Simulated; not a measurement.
ScAlN2: single-point calculation

The run: single-point calculation of ScAlN2 (24 atoms in the cell). Method and program: DFT, PBEsol, plane waves, PAW, no spin polarisation.

The structure was built on a prototype by a generator; it need not be a known phase.

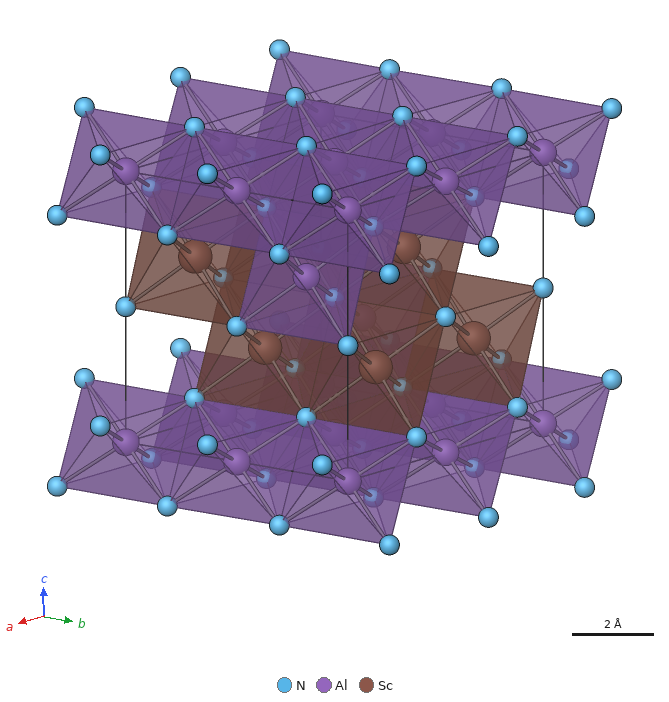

Fig. 1: The input geometry (polyhedral view of the cell of the calculation, seen at an oblique angle; polyhedra are completed across the faces of the cell). An atom can appear more than once, as a periodic image.

Results in brief:

| quantity | value |
| --- | --- |
| outcome | converged |
| space group (tolerance 0.01 Å) | P-3m1 (164) |
| electrons treated | 144 |
| free energy | −20395.7559 eV |
| Fermi energy | 12.500 eV |
| gap on the k-point mesh | 0.76 eV |
| pressure | 0.01 GPa |
| largest force (length of the vector) | 0.006 eV/Å |
| hardware | 4 threads of Arm Neoverse V2, 24 GiB of memory available, shared host |
| wall time | 17 s (CPU time 66 s) |
| peak memory | 1 GiB |

Notes:

Settings chosen away from the usual ones: scf.occupations.method set to methfessel_paxton (from gaussian); scf.occupations.width set to 0.001 (from 0.02).

Input:
```yaml
crystal:
  lattice:
    - [-4.283505, -4.283503, -2.0e-05]
    - [8.0e-06, 4.283516, 4.283511]
    - [-4.267351, 4.267328, -4.267331]
  atoms:
    - { symbol: "N", position: [0.1671598838, 0.3338454724, 0.8474325709] }
    - { symbol: "N", position: [0.6728564884, 0.3452251749, 0.8455891744] }
    - { symbol: "N", position: [0.5004526123, 0.5004879345, 0.4996738011] }
    - { symbol: "N", position: [0.0005660387, 0.5004256522, 0.4996253756] }
    - { symbol: "N", position: [0.3281660018, 0.6558454857, 0.1537865447] }
    - { symbol: "N", position: [0.8338268058, 0.6671868106, 0.1519837564] }
    - { symbol: "N", position: [0.155814472, 0.828164377, 0.8456027766] }
    - { symbol: "N", position: [0.6728475599, 0.8281415972, 0.8455814961] }
    - { symbol: "N", position: [0.5004975519, 0.0005342206, 0.4997214479] }
    - { symbol: "N", position: [0.0004428941, 0.0003892452, 0.4997466044] }
    - { symbol: "N", position: [0.3281539226, 0.1728429473, 0.1537929957] }
    - { symbol: "N", position: [0.8451484014, 0.1728333332, 0.1537790698] }
    - { symbol: Al, position: [0.5004608877, 0.0004593185, 0.9997392911] }
    - { symbol: Al, position: [0.0005063652, 0.0005456446, 0.9997229421] }
    - { symbol: Al, position: [0.1671959803, 0.333964326, 0.3291370058] }
    - { symbol: Al, position: [0.5004886055, 0.5004929372, 0.9997137641] }
    - { symbol: Al, position: [0.000482446, 0.5005004561, 0.9997143708] }
    - { symbol: Al, position: [0.8338112112, 0.6672812319, 0.6703937368] }
    - { symbol: Sc, position: [0.8351370973, 0.1678730513, 0.6737786164] }
    - { symbol: Sc, position: [0.3331619386, 0.1678462668, 0.6737833972] }
    - { symbol: Sc, position: [0.6678273426, 0.335179942, 0.3256476515] }
    - { symbol: Sc, position: [0.3331493093, 0.6658538205, 0.6737849889] }
    - { symbol: Sc, position: [0.6678465452, 0.8331893815, 0.3256390467] }
    - { symbol: Sc, position: [0.1658239823, 0.8332131601, 0.3256525604] }
basis:
  ecutwfc: 420
kpoints:
  mp_grid: { grid: [4, 4, 3] }
hamiltonian:
  xc: pbesol
scf:
  occupations: { method: methfessel_paxton, width: 0.001 }
output:
  forces: true
  eigenvalues: true
  stress: true
```

Command:
```bash
dft run input.yaml --threads 4 --pin off --max-ram 9216MiB --backend cpu --events-out ev --progress --plain --runs-dir out
```

The program's output:
```
Engine: dft, aarch64-unknown-linux-gnu
Pseudopotentials: kind: paw
Pseudopotential: N, paw, valence charge 5, recommended cutoff 420 eV (normal), N.paw
Pseudopotential: Al, paw, valence charge 3, recommended cutoff 420 eV (normal), Al.paw
Pseudopotential: Sc, paw, valence charge 11, recommended cutoff 420 eV (normal), Sc.paw
Functional definition: PBEsol
  exchange = pbesol_x
  correlation = pbesol_c
Crystal: 24 atoms, lattice volume = 234.896 Å³
Basis set: ecut = 420 eV, 4603 PW (Γ), exchange–correlation on 90×90×100 points (8 copies of the dense FFT grid, shifted against one another)
Bands: 96, of which v1, the nominal top of the filled ones, is band 72 counted from 1 (71 counted from 0)
Symmetry: 1 space group operations
Space group: P1 (ITA 1), of the structure as read, at distance tolerance 6.2e-5 Å
k-points: 26 of 48 (time reversal used)
Non-local potential: N, projectors of the file, l = 0: 2, l = 1: 2, l = 2: 1
Non-local potential: Al, projectors of the file, l = 0: 2, l = 1: 2, l = 2: 1
Non-local potential: Sc, projectors of the file, l = 0: 3, l = 1: 2, l = 2: 3, l = 3: 1
PAW form: soft (Blöchl's): semilocal exchange-correlation on the pseudo side does not see the compensation charge
PAW frozen core: N, regenerated for the run's functional, and the local potential with it (the file was generated under x = pbe(κ = 0.804, μ = 0.2195149727645171), c = pbe(β = 0.06672455060314922))
PAW frozen core: Al, regenerated for the run's functional, and the local potential with it (the file was generated under x = pbe(κ = 0.804, μ = 0.2195149727645171), c = pbe(β = 0.06672455060314922))
PAW frozen core: Sc, regenerated for the run's functional, and the local potential with it (the file was generated under x = pbe(κ = 0.804, μ = 0.2195149727645171), c = pbe(β = 0.06672455060314922))
PAW one-centre angular grid: N, 110 points (default); XC on 64 Gauss nodes
PAW one-centre angular grid: Al, 110 points (default); XC on 64 Gauss nodes
PAW one-centre angular grid: Sc, 590 points (default); XC on 64 Gauss nodes
Initial density: superposition of atomic densities (neutral atoms: chi_scale 0, normalization atom), corrected by the library's trained network
Initial wavefunctions: pseudopotential atomic-orbital guess
Functional: x = pbesol(κ = 0.804, μ = 0.12345679012345678), c = pbesol(β = 0.046)
SCF iter   1: F=—  HF=-20395.860932 eV  |F-HF|=—  |Δ(HF+E_count)|=         —  Δρ=1.24e-2  dr2=3.87e-1  ethr=1.77e-3  ⟨swp⟩=6.0  Hψ=10104  notcnv=0  defer=160
preconditioner: auto → Resta (q_TF=auto, 2.515 Å⁻¹)  ε∞=4.1  [insulator: Δε(μ)=0.638 eV  Ē_g=15.828 eV  σ=0.001 eV  W_gap=1.00  n_scr=58 (ndim 8)  ℏωp=27.8 eV  f_vac=0.000  D(μ)=0.00/eV (n_scr^D=0)  ε∞_Penn≈4.1]
SCF iter   2: F=—  HF=-20395.762768 eV  |F-HF|=—  |Δ(HF+E_count)|=   9.82e-2  S|Δr|=    0.00e0  Δρ=3.42e-3  dr2=2.57e-2  ethr=2.69e-4  ⟨swp⟩=2.0  Hψ=4047  notcnv=0  defer=460
SCF iter   3: F=—  HF=-20395.756954 eV  |F-HF|=—  |Δ(HF+E_count)|=   5.81e-3  S|Δr|=    0.00e0  Δρ=1.39e-3  dr2=4.60e-3  ethr=1.78e-5  ⟨swp⟩=2.9  Hψ=3308  notcnv=0  defer=125
automatic band count: iteration 3 solves 83 bands in place of 96: the levels show a gap, and the empty bands left out lie too high to hold charge; the band table lists the bands solved (type scf.n_extra_bands for more)
SCF iter   4: F=—  HF=-20395.756287 eV  |F-HF|=—  |Δ(HF+E_count)|=   6.68e-4  S|Δr|=    0.00e0  Δρ=7.64e-4  dr2=1.21e-3  ethr=3.19e-6  ⟨swp⟩=2.4  Hψ=3023  notcnv=0  defer=125
SCF iter   5: F=—  HF=-20395.756035 eV  |F-HF|=—  |Δ(HF+E_count)|=   2.51e-4  S|Δr|=    0.00e0  Δρ=2.22e-4  dr2=1.57e-4  ethr=8.42e-7  ⟨swp⟩=2.2  Hψ=3447  notcnv=0  defer=125
SCF iter   6: F=—  HF=-20395.755994 eV  |F-HF|=—  |Δ(HF+E_count)|=   4.17e-5  S|Δr|=    0.00e0  Δρ=4.11e-5  dr2=3.57e-6  ethr=1.09e-7  ⟨swp⟩=3.0  Hψ=3265  notcnv=0  defer=125
SCF iter   7: F=—  HF=-20395.755922 eV  |F-HF|=—  |Δ(HF+E_count)|=   7.19e-5  S|Δr|=    0.00e0  Δρ=1.90e-5  dr2=8.79e-7  ethr=2.48e-9  ⟨swp⟩=2.0  Hψ=3300  notcnv=0  defer=125
SCF iter   8: F=-20395.755921 eV  HF=-20395.755921 eV  |F-HF|=1.43e-9  |Δ(HF+E_count)|=   1.55e-7  S|Δr|=    0.00e0  Δρ=2.91e-6  dr2=1.35e-8  ethr=6.94e-11  ⟨swp⟩=9.7  Hψ=9063  notcnv=0
SCF 1 converged in 8 iterations: F = -20395.755921 eV  dr2 = 1.35e-8
  greatest PAW one-centre occupation: 0.998 electrons in one spin orbital (limit 2), on the Sc atom at site 23 (counted from 0), in its partial waves of l = 0
```

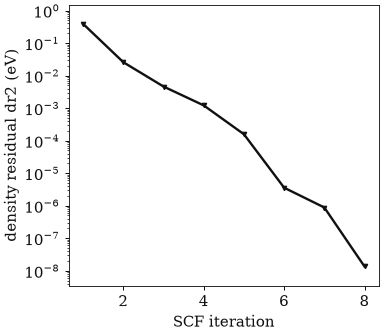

Fig. 2: Convergence of the self-consistent field: density residual dr2 against the SCF iteration. The residual falls at every step.

```
SCF converged after 8 iterations
Stability not checked: this state was not tested for a lower state beside it, because cold or Methfessel-Paxton smearing, or corrected tetrahedra, fill the levels in a way that the test cannot read (fill_not_monotonic; see scf.lower_state_search)
Free energy (F): -20395.755921 eV
Harris-Foulkes:  -20395.755921 eV  (|F-HF|=1.43e-9)
Internal energy: -20395.755921 eV  (E = F + TS)
E sigma→0 (E₀):  -20395.755921 eV
Fermi energy:    12.499907 eV
Step filling:    the computed levels leave a gap of 0.7598 eV = 759.8 smearing widths at the electron count; against every level under it full and every level over it empty, smearing changes F+E_penalty+E_count by +0.00e0 meV and its σ→0 estimate by +0.00e0 meV
--- Per-component energies (eV) ---
  E_band       = -337.396074
  E_kinetic    = 3337.952148
  E_local      = -6902.971150  (includes V_loc(G=0)·N_el)
  E_nonlocal   = 1083.898688
  E_hartree    = 2492.445519
  E_xc         = -1604.168586
  E_vxc        = -1903.690253  (∫ρ·V_xc dr)
  E_paw        = -9783.640699  (= ΣΔE_a)
  E_vpaw       = -937.476819  (= ΣTr[D̂ρ^β])
  E_aug_tail   = 0.001152  (compensation charges beyond the density's cutoff)
  E_ewald      = -9020.499165
  E_core_change = 1.226170  (= ΣΔE_core)
  E_smearing   = -0.000000  (= −TS)
  E_closure    = 0.000000  (closes the sum)
  Σ components = -20395.755921   (vs F -20395.755921, Δ=0.00e0)
--- Forces (eV/Å), atoms counted from 1 ---
  atom   1  N      0.00306270    -0.00267358     0.00294099
  atom   2  N     -0.00055688     0.00134804     0.00291173
  atom   3  N     -0.00113317     0.00106193    -0.00068809
  atom   4  N     -0.00063534     0.00283145     0.00023694
  atom   5  N      0.00052617    -0.00005623    -0.00429209
  atom   6  N     -0.00297785     0.00237257    -0.00304146
  atom   7  N      0.00367807     0.00154052    -0.00109023
  atom   8  N     -0.00124615    -0.00224069    -0.00064098
  atom   9  N      0.00068173    -0.00101265    -0.00014403
  atom  10  N     -0.00089802     0.00235154     0.00113879
  atom  11  N      0.00030497     0.00439772     0.00076524
  atom  12  N     -0.00467950    -0.00016875     0.00044160
  atom  13  Al    -0.00009581    -0.00041413     0.00114581
  atom  14  Al     0.00063414    -0.00083782    -0.00035008
  atom  15  Al     0.00396624    -0.00447512     0.00174626
  atom  16  Al    -0.00000864     0.00017888     0.00059805
  atom  17  Al    -0.00014180    -0.00008684     0.00062072
  atom  18  Al    -0.00148629    -0.00048848    -0.00258054
  atom  19  Sc    -0.00076269     0.00099179    -0.00324222
  atom  20  Sc    -0.00249370     0.00005643    -0.00217334
  atom  21  Sc     0.00340597    -0.00334368     0.00011809
  atom  22  Sc    -0.00213547     0.00156577     0.00049228
  atom  23  Sc     0.00330642     0.00161662     0.00281122
  atom  24  Sc    -0.00031556    -0.00451546     0.00227440
  max |Σ_I F_I| component: 9.47e-7 eV/Å
--- Stress (GPa, compression-positive) ---
        0.005485      -0.057354       0.056869
       -0.057354       0.005761      -0.058110
        0.056869      -0.058110       0.005519
  P = ⅓ Tr σ = 0.0056 GPa (0.056 kbar)
--- Band table (eV; the first three rows and the last of 26) ---
  k-point 0: bands = ["-35.6050", "-35.5597", "-35.5038", "-35.5038", "-35.4828", "-35.4828", "-14.9472", "-14.8097", "-14.6928", "-14.6910", "-14.6910", "-14.6143", "-14.6143", "-14.4123", "-14.4123", "-14.3668", "-14.2734", "-14.2619", "-14.2619", "-14.1759", "-14.1170", "-14.1170", "-14.1036", "-14.1036", "-3.7882", "-1.9335", "-1.6161", "-1.4233", "-1.4233", "-1.3228", "-1.1890", "-1.0804", "-1.0804", "-0.6399", "-0.6399", "-0.2210", "4.7834", "4.8697", "5.8772", "5.8772", "6.3155", "6.3156", "6.6639", "6.9678", "7.4430", "7.4432", "7.8280", "8.5725", "8.6298", "8.6300", "9.0691", "9.3599", "9.3599", "9.6835", "9.6837", "10.1010", "10.1011", "10.2633", "10.2634", "10.2635", "10.3013", "10.4259", "10.4598", "10.4600", "10.5626", "10.5628", "10.6518", "10.7186", "10.7186", "11.9677", "11.9678", "12.1200", "12.8798", "12.9435", "12.9436", "14.7101", "15.5340", "15.5627", "15.7768", "15.7768", "15.8475", "15.8476", "15.8553"]
  k-point 1: bands = ["-35.6050", "-35.5597", "-35.5038", "-35.5038", "-35.4828", "-35.4828", "-14.9468", "-14.8104", "-14.6917", "-14.6916", "-14.6868", "-14.6154", "-14.6154", "-14.4101", "-14.4101", "-14.3733", "-14.2733", "-14.2622", "-14.2622", "-14.1760", "-14.1170", "-14.1170", "-14.1036", "-14.1036", "-3.6306", "-2.5197", "-1.6154", "-1.4603", "-1.4602", "-1.0864", "-1.0180", "-1.0179", "-0.8293", "-0.6603", "-0.6602", "-0.3047", "4.0395", "5.6190", "5.6190", "5.8223", "6.1978", "6.4571", "6.4571", "6.7741", "7.7755", "7.7756", "8.4606", "8.7319", "8.7319", "9.1536", "9.2623", "9.3205", "9.3205", "9.5341", "9.5952", "9.5953", "9.6949", "9.6950", "9.8155", "9.8949", "9.8949", "10.5143", "10.5458", "10.5459", "10.8652", "10.8652", "10.9593", "10.9593", "11.0148", "11.1087", "11.7430", "11.7430", "13.5081", "13.5439", "13.5440", "15.0804", "15.2375", "15.2914", "15.2915", "15.6738", "15.9627", "15.9629", "16.4164"]
  k-point 2: bands = ["-35.5922", "-35.5510", "-35.5160", "-35.5041", "-35.4925", "-35.4826", "-14.8666", "-14.7453", "-14.6815", "-14.6570", "-14.6323", "-14.6033", "-14.5633", "-14.4370", "-14.4087", "-14.3621", "-14.3361", "-14.2745", "-14.2470", "-14.2250", "-14.2219", "-14.1914", "-14.1361", "-14.1110", "-3.5381", "-2.0888", "-1.7332", "-1.5150", "-1.4965", "-1.3418", "-1.1185", "-0.9975", "-0.9822", "-0.7455", "-0.6412", "-0.3720", "5.1884", "5.2639", "6.0393", "6.2626", "6.5026", "6.5838", "6.9007", "6.9163", "7.6403", "7.6578", "7.9866", "8.3982", "8.4033", "8.6150", "8.8311", "8.8961", "9.3895", "9.5282", "9.5406", "9.6517", "9.7195", "9.7401", "9.8625", "9.9072", "10.0856", "10.2226", "10.2230", "10.3386", "10.4271", "10.6592", "10.6653", "10.7694", "10.8951", "10.9821", "11.6858", "11.7384", "13.4214", "13.7926", "13.8477", "15.3416", "15.5027", "15.7370", "15.9951", "16.0315", "16.0984", "16.2089", "16.2782"]
  k-point 25: bands = ["-35.5683", "-35.5522", "-35.5188", "-35.5128", "-35.5043", "-35.4824", "-14.7723", "-14.7051", "-14.6503", "-14.5649", "-14.5247", "-14.5111", "-14.4872", "-14.4540", "-14.4526", "-14.4263", "-14.3994", "-14.3556", "-14.3420", "-14.3173", "-14.2717", "-14.2364", "-14.1490", "-14.1145", "-2.8925", "-2.7164", "-1.8793", "-1.5777", "-1.5674", "-1.4462", "-0.9727", "-0.9621", "-0.8944", "-0.6398", "-0.6248", "-0.5675", "5.5281", "5.6670", "6.3058", "6.6090", "6.9679", "6.9833", "7.0170", "7.2919", "7.5991", "7.8020", "7.9915", "8.1440", "8.3622", "8.5235", "8.5428", "8.7688", "8.8445", "8.9580", "9.0447", "9.2101", "9.3915", "9.5134", "9.5713", "9.7063", "9.8985", "10.1596", "10.2713", "10.5582", "10.5681", "10.6267", "10.6990", "10.7718", "10.8450", "10.8505", "11.0713", "11.2111", "13.7101", "14.9037", "15.1830", "15.3080", "15.6816", "15.6867", "15.7129", "15.8023", "16.2255", "16.3250", "16.3276"]
```
